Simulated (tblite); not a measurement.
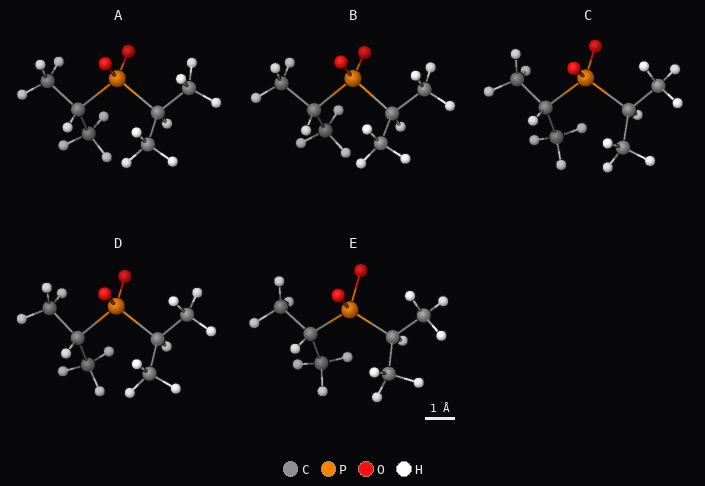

5 geometries from one relaxation of C6H14O2P (charge −1), in shuffled order. The picture is a ball-and-stick view, seen from a free direction.

Theory: tblite, GFN2-xTB geometry optimisation, gas phase. 

> Order the frames from highest to lowest energy.

E, C, D, A, B. They are steps 0, 13, 33, 50, 112, at +2.139 eV, +0.282 eV, +0.125 eV, +0.024 eV relative to the last. The energy falls by 2.139 eV in 112 geometry steps. The atom that moves furthest after the best rigid fit is an H atom (1.12 Å). Largest moves by element: H 1.12 Å, O 0.51 Å, C 0.48 Å, P 0.23 Å. Among the contacts that change: O–P 1.718 → 1.491 Å, C–P 1.791 → 1.888 Å, O–P 1.542 → 1.491 Å, C–H 1.136 → 1.094 Å. Bond angles that change, for instance: C–P–C 114.8° → 101.7°, O–P–O 106.3° → 119.0°, P–C–C 112.8° → 103.8°. Among other motions, groups turn about C–C by about 40°, C–P by about 25°, C–C by about 25°.

Run time: the GFN2-xTB geometry optimisation behind this (23 atoms in its input) took 0.99 s (wall time) on one thread of Arm Neoverse V1, with a peak memory of 0.18 GiB. The host was shared with other jobs.
